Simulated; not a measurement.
# Structure: 1T-BiSI 3 layers

1T-BiSI 3 layers; a = 4.132 Å in the plane. The picture shows the structure after relaxing cell and atoms with PBE with D3(BJ) dispersion.

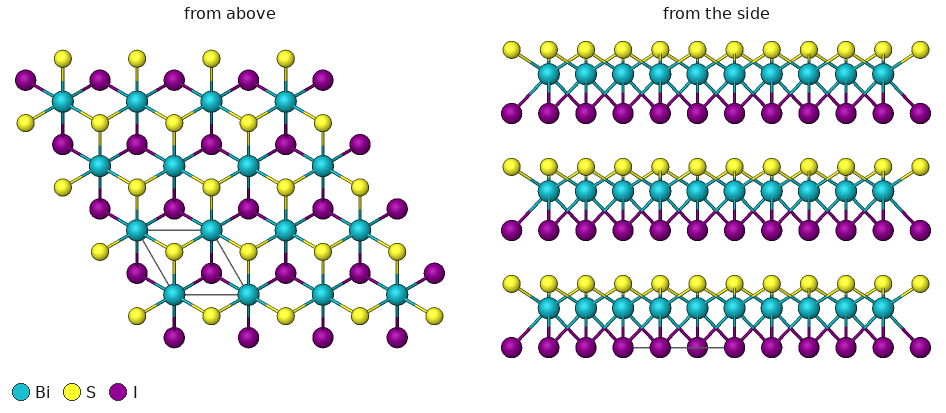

Three layers lie on one another. The gap between them, from the highest nuclei of one to the lowest of the next, measures 2.97 Å, and no bonds cross it. The closest atoms on its two sides are 3.81 Å apart. Around each Bi lie three S and three I, at the corners of a distorted octahedron, 2.74–3.24 Å away. Seen from above, the upper and lower neighbours of Bi show at different places, turned by about 60°, which tells the octahedron from a prism.

The run (cell relaxation, PBE-D3(BJ), BiSI, 9 atoms, k-mesh 12×12×1, cutoff 420 eV) took 7 min on 4 threads of Arm Neoverse V1, shared host.
